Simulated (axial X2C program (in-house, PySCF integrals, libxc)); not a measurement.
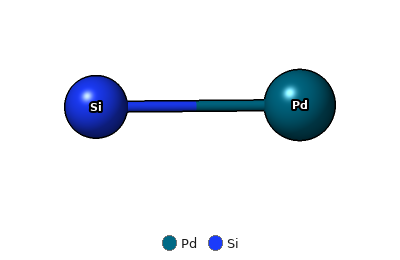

**Figure 1.** The molecule at the reference distance of 2.154 Å.

**Relativistic diatomic calculation, with input and output: PdSi⁻**

- system: PdSi⁻, single determinant with M_S = 3/2 and |Λ| = 0 (not the lowest found).
- method: PBE0, spin-free X2C-1e, Pd dyall-acv3z, Si dyall-av3z (cores contracted) (axial X2C program (in-house, PySCF integrals, libxc))

**Input file**
```
{"zs": [46, 14], "q": -1, "bas": ["dyall-acv3z", "dyall-av3z"], "levels": ["PBE0", "HF", "BP86"], "cc": true, "r0": 2.36, "thr": -2.0, "nmax": 90, "npts": 10, "nst": 2, "ntry": 6}
```

The line is the task of a batch: nuclear charges, charge, bases, the levels to run, a first guess of the distance and further settings. This report covers PBE0 without spin-orbit coupling. The log is that of the reference distance 2.154 Å, started from orbitals converged before.

The run was one of a batch that the task file lists, launched with:
```bash
python <driver script> task.json out
```

**The program's output**
```
spin-free X2C-1e  PBE0
basis functions 221  fitting functions 1082  grid points 5077
iter        total energy     max residual
   1      -5335.023082773     3.04e-05
   2      -5335.023082790     2.35e-05
   3      -5335.023082799     2.35e-05
   4      -5335.023082803     8.48e-06
converged
one-electron -7688.12678623  Coulomb 2360.89489883  exact exchange -40.81725618  xc functional -125.18662438  nuclear repulsion 158.21268516
```

**The points of the curve**

```csv
R (Å),E (hartree),"dipole (D; origin at the first atom, positive when the second is positive)",highest filled (eV),lowest empty (eV)
2.025,−5335.016225,−6.63,0.34,1.75
2.089,−5335.021008,−6.93,0.32,1.76
2.154,−5335.023083,−7.21,0.30,1.75
2.229,−5335.023014,−7.52,0.27,1.75
2.305,−5335.021082,−7.81,0.24,1.75
```

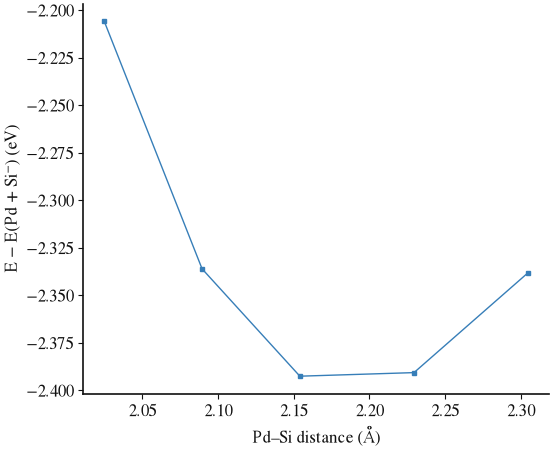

**Figure 2.** Energy at 5 bond lengths, for one set of occupations held fixed; the line joins the points. A polynomial of degree 3 through 5 points gives rₑ = 2.188 Å, ωₑ = 366.4 cm⁻¹ and Bₑ = 0.1591 cm⁻¹. The minimum lies 2.40 eV below Pd + Si⁻, each computed as one determinant at the same level.

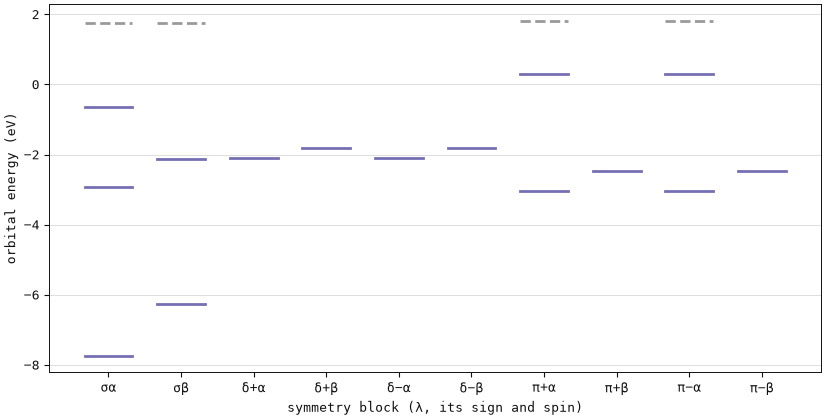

**Figure 3.** Orbital energies near the frontier at 2.15 Å, filled (solid) and empty (dashed); a label such as π−α means λ = −1 and α spin. The highest filled orbital (π+α; 62 % Si p, 20 % Pd p) lies at 0.30 eV, the lowest empty one (σβ; 40 % Pd s, 34 % Si p) at 1.75 eV. A filled level above zero is held only by the finite basis .

**Key numbers**

- outcome: converged; a filled level lies above zero
- bond length rₑ: 2.188 Å
- ωₑ: 366.4 cm⁻¹
- energy at the minimum: −5335.02333 hartree
- depth below the fragments: 2.40 eV
- largest ⟨S²⟩ along the curve: 3.77
- hardware: 1 thread of Arm Neoverse V1, 24 GiB of memory available, shared host
- wall time: 13 s
- peak memory: 1 GiB

**Remarks**

The highest filled level (PBE0, up to 0.34 eV) lies above zero. That is common for anions, where the functional's self-interaction leaves the outer electrons unbound; only the finite basis holds them, so such levels depend on it. To bear in mind: 5 of the 10 points asked for were kept.
